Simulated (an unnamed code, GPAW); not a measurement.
# Pd chain with one Cu atom in line: current against bias, fitted and tested on a withheld row

System: Pd chain with one Cu atom in line, 16 Pd and 1 Cu in the cell. Cell as run: a = 9.000, b = 9.000, c = 42.246 Å, angles 90.0, 90.0, 90.0°, 17 atoms.

Method: unnamed-code plane waves; relaxation of the junction with the lead ends held; GPAW LCAO, PAW setups; Landauer transmission from Green's functions with principal layers (ASE), zero bias (GPAW 26.7.0). Settings shared by all rows: DZP basis, PBE, grid spacing 0.2 Å, smearing width 0.1 eV, energies (-2, 2, 0.025) eV, broadening 0.0001 eV, 1×1×2 SCF mesh, 9 k-points along the leads, period 12.5 Å, temperature 300 K. The run had no spin polarisation, so a magnetic state, which chains and small molecules with open shells often have, wasn't tested. The currents use the zero-bias T(E) throughout, which holds only while the bias is small against the distance to the nearest feature.

Current through one cell, from the zero-bias transmission. not self-consistent under bias; the bias window is split evenly.

The table, with one value held back:

```
bias (V)  current (μA)
     0.1          11.6
     0.2          23.1
     0.5             ?
       1         111.6
     1.5         176.4
       2         239.6
```

Q: Fit the rows given and predict the current at bias = 0.5 V.

**Law.** With a transmission fixed at zero bias and a window split evenly, the current is odd in the bias: the first term is the conductance and the next ones follow the change of the transmission across the window. In symbols, I = c1 V + c3 V³ + c5 V⁵, with current in μA.

**Fit.** Least squares on 5 rows gives c1 = 107.087, c3 = 6.2513 and c5 = -0.76564.

| bias (V) | computed | fit | computed − fit |
| --- | --- | --- | --- |
| 0.1 | 11.6 | 10.71 | 0.89 |
| 0.2 | 23.1 | 21.47 | 1.63 |
| 1 | 111.6 | 112.57 | -0.97 |
| 1.5 | 176.4 | 175.91 | 0.49 |
| 2 | 239.6 | 239.68 | -0.08 |

In this fit the linear term is a conductance of 1.38 G₀ (G₀ = 77.48 μS).

**Prediction.** At bias = 0.5 V the law predicts 54.30 μA. The computed value is 56.8 μA, 2.50 above the prediction (4.6 % of it). The row lies between fitted rows, so this is an interpolation. The miss is 2.6 times the rms residual of the fit, 0.96.

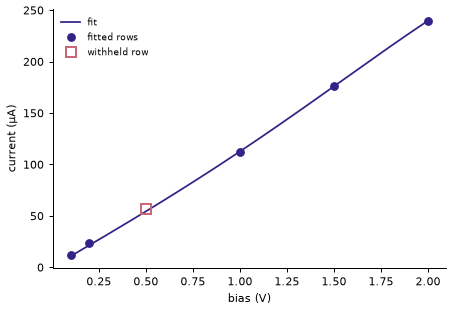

The rows, the fitted law and the withheld row.

Run time: 6.4 min on 1 thread of Intel Xeon 6975P-C (Granite Rapids), shared host (GPAW, transmission, PBE, LCAO, CuPd16, 17 atoms, k-mesh 1×1×2, basis dzp, transverse mesh 1×1).

[Logs are printed without paths, hosts, clocks, repeated set-up lines and the standing remarks that a program may print on its own settings, such as how far it seeks lower states.]

[Hosts, paths, dates, database ids (printed as entryN), source tags and the programs' standing remarks are cut or masked in the printed files.]
